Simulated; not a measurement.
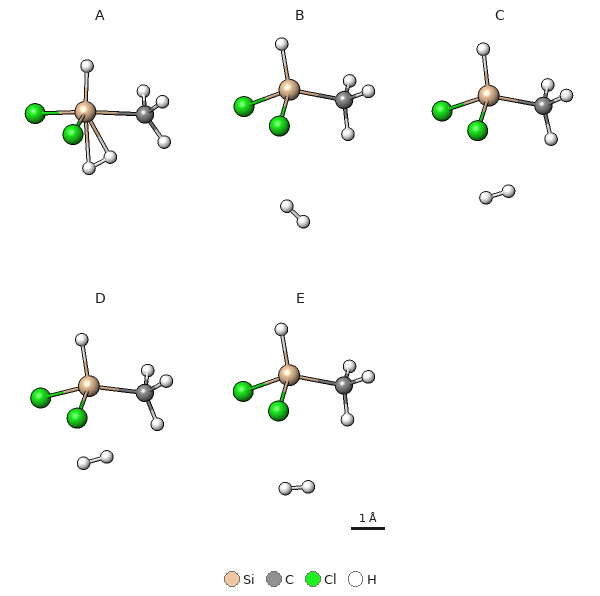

5 geometries from one relaxation of CH$_{6}$Cl$_{2}$Si (started from a transition state, displaced along its imaginary mode), in shuffled order. The picture is a ball-and-stick view, seen at a tilt.

Theory: RKS PBE0-D4/def2-TZVP. (force threshold 0.005 eV/Å; at most 200 steps)

Question: Put them in the order of the run, from the start to the converged end.

Answer: A, D, C, E, B. They are steps 0, 3, 6, 8, 21, at +48.8 kcal/mol, +12.6 kcal/mol, +2.13 kcal/mol, +0.42 kcal/mol relative to the last. An H atom moves most after the best rigid fit: 2.03 Å. Largest moves by element: H 2.03 Å, Si 0.70 Å, C 0.46 Å, Cl 0.36 Å. Near-neighbour distances that change, for instance: H–Si 1.690 → 4.214 Å, H–Si 1.791 → 3.669 Å, C–Si 1.963 → 1.847 Å, H–Si 1.439 → 1.477 Å. Bonds break: H–Si (1.69 → 4.21 Å). Bond angles that change, for instance: Si–C–H 130.8° → 110.4°, C–Si–H 93.9° → 113.7°, Si–C–H 100.7° → 110.1°. Over 19 accepted moves (21 points after the start) the energy falls by 48.8 kcal/mol. Largest force component: 2 eV/Å at the start, 0.0013 eV/Å at the end. The line search rejected the trial steps at points 11, 15 of the run, counted from 0. The forces were under the threshold at step 14 (counted from 0), but the run went on from there.

The PBE0-D4/def2-TZVP run behind this (10 atoms in its input) took 24 s of wall time on 4 threads of AMD EPYC 9R45. Command: `dft run in.yaml --threads 4 --pin off --events-out ev --progress --plain --max-ram 9574MiB`. The host was shared, so the time is rough. The program was a development build.
